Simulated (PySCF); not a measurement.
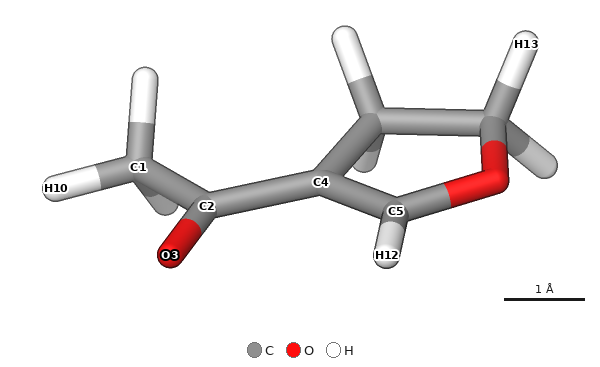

The structure (stick view, seen at a tilt; atoms are numbered from 1 in the order of the input). Bond lengths as drawn: C–C 1.34 to 1.54 Å, C–H 1.08 to 1.09 Å and C–O 1.21 to 1.43 Å.

# C₆H₈O₂: spin–spin coupling calculation

System: C₆H₈O₂, SMILES CC(=O)C1=COCC1.
Method: HCTH407/ANO-RCC-VDZP indirect spin-spin coupling, non-relativistic, gas phase (PySCF 2.14.0).

The geometry comes from this level: GFN2-xTB. Figures and captions count atoms from 1; the log counts them from 0 in places.

## What the program printed
```
coarse grid: 13648 points
cycle   1  E = -383.7154003303  dE =  1.155e+00  |g| = 9.982e-01  |ddm| = 5.664e+00
cycle   2  E = -380.6404401519  dE =  3.075e+00  |g| = 2.905e+00  |ddm| = 7.167e+00
cycle   3  E = -383.6047508324  dE = -2.964e+00  |g| = 1.096e+00  |ddm| = 7.223e+00
cycle   4  E = -383.9140498381  dE = -3.093e-01  |g| = 3.163e-01  |ddm| = 1.515e+00
cycle   5  E = -383.8936145557  dE =  2.044e-02  |g| = 4.005e-01  |ddm| = 7.576e-01
cycle   6  E = -383.9377048982  dE = -4.409e-02  |g| = 8.735e-02  |ddm| = 6.048e-01
cycle   7  E = -383.9393029256  dE = -1.598e-03  |g| = 3.101e-02  |ddm| = 1.145e-01
cycle   8  E = -383.9395283845  dE = -2.255e-04  |g| = 7.585e-03  |ddm| = 3.815e-02
cycle   9  E = -383.9395410827  dE = -1.270e-05  |g| = 2.700e-03  |ddm| = 8.843e-03
cycle  10  E = -383.9395425417  dE = -1.459e-06  |g| = 1.200e-03  |ddm| = 3.480e-03
final grid: 132640 points
cycle  11  E = -383.9332452806  dE = -9.384e-05  |g| = 9.589e-03  |ddm| = 7.340e-02
cycle  12  E = -383.9331755196  dE =  6.976e-05  |g| = 2.089e-02  |ddm| = 2.430e-02
cycle  13  E = -383.9332604178  dE = -8.490e-05  |g| = 3.706e-03  |ddm| = 2.020e-02
cycle  14  E = -383.9332637821  dE = -3.364e-06  |g| = 6.607e-04  |ddm| = 4.898e-03
cycle  15  E = -383.9332638612  dE = -7.908e-08  |g| = 3.988e-04  |ddm| = 1.316e-03
cycle  16  E = -383.9332638980  dE = -3.678e-08  |g| = 1.579e-04  |ddm| = 6.315e-04
cycle  17  E = -383.9332639033  dE = -5.350e-09  |g| = 3.798e-05  |ddm| = 2.050e-04
cycle  18  E = -383.9332639036  dE = -3.098e-10  |g| = 9.162e-06  |ddm| = 4.567e-05
```

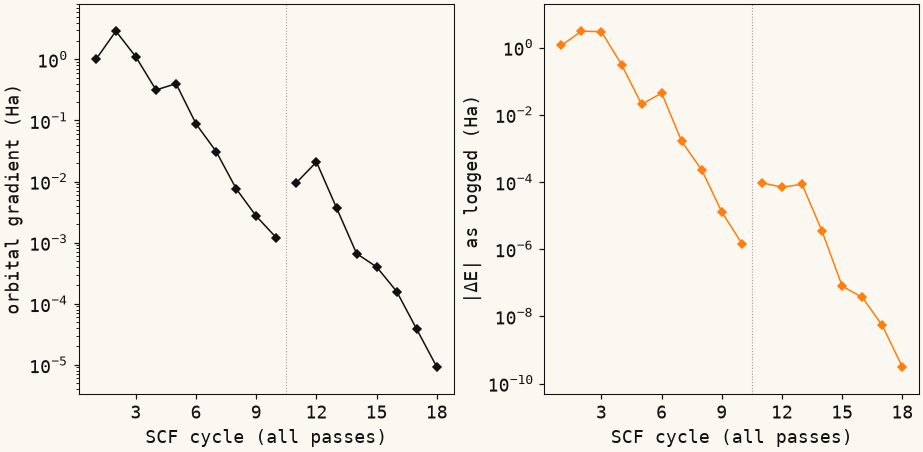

Convergence of the self-consistent field: orbital gradient and size of the energy change against the SCF cycle. The dotted line marks the change from a coarse to the final integration grid. The first 10 cycles use a coarse grid, the final grid takes over at cycle 11, and the field converges after 18 cycles in all.

```
converged SCF energy = -383.9332639036

Indirect spin-spin couplings (Hz)
  i      j    bonds     total        FC       PSO       DSO        SD
  0 C    1 C    1     78.995    80.522    -1.795     0.268         -
  0 C    2 O    2     -1.793    -3.514     1.683     0.038         -
  0 C    3 C    2     12.160    12.247    -0.129     0.042         -
  0 C    4 C    3      1.107     0.902     0.266    -0.061         -
  0 C    7 C    3     -1.350    -1.345    -0.047     0.043         -
  0 C    8 H    1     83.333    81.429     1.171     0.733         -
  0 C    9 H    1     87.466    85.832     0.945     0.689         -
  0 C   10 H    1     83.374    81.469     1.173     0.732         -
  0 C   14 H    4      0.307     0.241    -0.092     0.158         -
  0 C   15 H    4      0.307     0.235    -0.101     0.173         -
  1 C    2 O    1    -16.547   -33.034    16.587    -0.100         -
  1 C    3 C    1    116.793   119.613    -3.183     0.363         -
  1 C    4 C    2     -7.154    -7.474     0.285     0.035         -
  1 C    5 O    3     -0.899    -0.035    -0.899     0.036         -
  1 C    6 C    3      1.440     1.478     0.007    -0.045         -
  1 C    7 C    2     -2.413    -2.321    -0.131     0.039         -
  1 C    8 H    2     -7.466    -7.409    -0.136     0.080         -
  1 C    9 H    2     -7.453    -7.117    -0.335    -0.001         -
  1 C   10 H    2     -7.476    -7.423    -0.134     0.081         -
  1 C   11 H    3      2.275     2.417    -0.147     0.006         -
  1 C   14 H    3      1.360     1.447    -0.172     0.086         -
  1 C   15 H    3      1.370     1.464    -0.181     0.087         -
  2 O    3 C    2     -0.394    -1.273     0.864     0.014         -
  2 O    4 C    3     -1.924    -1.531    -0.380    -0.013         -
  2 O    6 C    4      0.168     0.071     0.057     0.039         -
  2 O    7 C    3     -0.388    -0.495     0.062     0.046         -
  2 O    8 H    3     -3.227    -3.721     0.243     0.251         -
  2 O    9 H    3     -2.825    -3.393     0.556     0.011         -
  2 O   10 H    3     -3.209    -3.697     0.238     0.250         -
  2 O   11 H    4      0.464     0.548     0.031    -0.115         -
  2 O   12 H    5     -0.206    -0.297    -0.063     0.153         -
  2 O   13 H    5     -0.207    -0.297    -0.062     0.153         -
  2 O   14 H    4      0.555     0.276     0.110     0.168         -
  2 O   15 H    4      0.582     0.289     0.122     0.171         -
  3 C    4 C    1    228.801   235.994    -7.514     0.321         -
  3 C    5 O    2      0.535    -0.412     0.942     0.005         -
  3 C    6 C    2     -0.104     0.172    -0.331     0.056         -
  3 C    7 C    1     70.588    71.328    -1.040     0.299         -
  3 C    8 H    3      0.339     0.341    -0.161     0.159         -
  3 C    9 H    3      5.901     6.025     0.227    -0.351         -
  3 C   10 H    3      0.309     0.310    -0.159     0.159         -
  3 C   11 H    2     13.783    15.052    -0.940    -0.329         -
  3 C   12 H    3      1.444     1.651     0.066    -0.273         -
  3 C   13 H    3      1.334     1.538     0.062    -0.267         -
  3 C   14 H    2     -7.146    -7.199    -0.017     0.070         -
  3 C   15 H    2     -7.119    -7.172    -0.015     0.067         -
  4 C    5 O    1     -5.040   -11.354     6.455    -0.141         -
  4 C    6 C    2     -3.541    -3.190    -0.341    -0.010         -
  4 C    7 C    2      4.045     4.090    -0.073     0.028         -
  4 C    9 H    4      1.489     1.526     0.262    -0.299         -
  4 C   11 H    1    174.594   173.928    -0.453     1.119         -
  4 C   12 H    3      2.956     3.265     0.141    -0.450         -
  4 C   13 H    3      2.811     3.117     0.138    -0.444         -
  4 C   14 H    3      5.115     5.312     0.128    -0.325         -
  4 C   15 H    3      5.231     5.425     0.136    -0.330         -
  5 O    6 C    1      6.261     7.059    -0.661    -0.136         -
  5 O    7 C    2     -0.235    -0.512     0.277    -0.000         -
  5 O    8 H    5     -0.204    -0.190    -0.128     0.115         -
  5 O   10 H    5     -0.210    -0.197    -0.126     0.113         -
  5 O   11 H    2    -25.383   -25.994     0.447     0.164         -
  5 O   12 H    2     -6.659    -6.182    -0.529     0.052         -
  5 O   13 H    2     -6.601    -6.126    -0.527     0.052         -
  5 O   14 H    3     -1.712    -1.855    -0.055     0.199         -
  5 O   15 H    3     -1.793    -1.938    -0.057     0.202         -
  6 C    7 C    1     73.254    73.618    -0.614     0.249         -
  6 C   11 H    3     11.154    11.363     0.428    -0.637         -
  6 C   12 H    1    108.075   107.072     0.049     0.954         -
  6 C   13 H    1    107.914   106.909     0.049     0.955         -
  6 C   14 H    2     -2.005    -1.917    -0.033    -0.055         -
  6 C   15 H    2     -1.935    -1.850    -0.030    -0.055         -
  7 C    8 H    4      0.819     0.712    -0.155     0.262         -
  7 C    9 H    4      1.780     1.822     0.223    -0.265         -
  7 C   10 H    4      0.760     0.660    -0.150     0.250         -
  7 C   11 H    3      5.865     6.036     0.361    -0.531         -
  7 C   12 H    2     -1.990    -1.902     0.018    -0.107         -
  7 C   13 H    2     -2.054    -1.965     0.016    -0.105         -
  7 C   14 H    1     91.340    89.600     0.770     0.969         -
  7 C   15 H    1     91.569    89.832     0.768     0.970         -
  8 H    9 H    2    -17.299   -16.953     2.252    -2.598         -
  8 H   10 H    2    -20.498   -20.276     2.164    -2.386         -
  8 H   11 H    5     -0.387    -0.112     0.836    -1.111         -
  8 H   13 H    6     -0.168    -0.018     0.587    -0.738         -
  8 H   14 H    5      0.535    -0.015    -1.546     2.097         -
  8 H   15 H    5      0.488     0.333    -0.249     0.404         -
  9 H   10 H    2    -17.348   -17.003     2.249    -2.594         -
  9 H   11 H    5     -0.268     0.004     0.803    -1.076         -
  9 H   12 H    6     -0.222     0.009     0.755    -0.986         -
  9 H   13 H    6     -0.222     0.007     0.750    -0.979         -
 10 H   11 H    5     -0.390    -0.121     0.816    -1.085         -
 10 H   12 H    6     -0.177    -0.020     0.600    -0.756         -
 10 H   14 H    5      0.389     0.270    -0.149     0.268         -
 10 H   15 H    5      0.515    -0.041    -1.561     2.117         -
 11 H   12 H    4     -1.185    -0.596     1.501    -2.091         -
 11 H   13 H    4     -1.176    -0.589     1.494    -2.081         -
 11 H   14 H    4     -3.174    -2.611     1.366    -1.928         -
 11 H   15 H    4     -3.129    -2.566     1.371    -1.934         -
 12 H   13 H    2    -15.719   -15.325     1.803    -2.196         -
 12 H   14 H    3     12.110    11.855    -0.272     0.527         -
 12 H   15 H    3      6.861     7.424     1.418    -1.981         -
 13 H   14 H    3      7.190     7.762     1.434    -2.006         -
 13 H   15 H    3     12.093    11.835    -0.276     0.533         -
 14 H   15 H    2    -18.409   -18.206     1.774    -1.977         -
```

This output came from the following input.

## Input file
```
{"job": {"kind": "j", "xc": "HCTH407", "basis": "ANO-RCC-VDZP"}, "charge": 0, "multiplicity": 1}
C      2.315343     0.352650     0.335652
C      1.393726    -0.606916    -0.380598
O      1.807886    -1.482618    -1.113941
C     -0.025731    -0.412503    -0.128666
C     -1.017228    -1.163730    -0.639753
O     -2.252427    -0.813180    -0.273010
C     -2.152867     0.316940     0.603750
C     -0.655644     0.651808     0.742065
H      2.084155     1.375646     0.046370
H      3.347130     0.126832     0.081180
H      2.178293     0.263328     1.411411
H     -0.937531    -2.008267    -1.300914
H     -2.730609     1.132601     0.160648
H     -2.613430     0.038957     1.555774
H     -0.429904     1.655847     0.378731
H     -0.318760     0.581549     1.777375
```

The first line tells a small driver script what to run in PySCF; the rest is the geometry in Å.

Run as:
```bash
OMP_NUM_THREADS=1 python <driver script> task.json out
```

## Summary

```tsv
quantity	value
outcome	converged
total energy	−383.933264 hartree
HOMO	−5.48 eV
LUMO	−2.12 eV
dipole moment	4.07 D
hardware	1 CPU thread, shared host
wall time	1.7 min
peak memory	0.58 GiB
```

## Remarks

Settings chosen away from the usual ones: HCTH407/ANO-RCC-VDZP.

Hardware: one thread of Arm Neoverse V1. The machine was shared with other jobs.
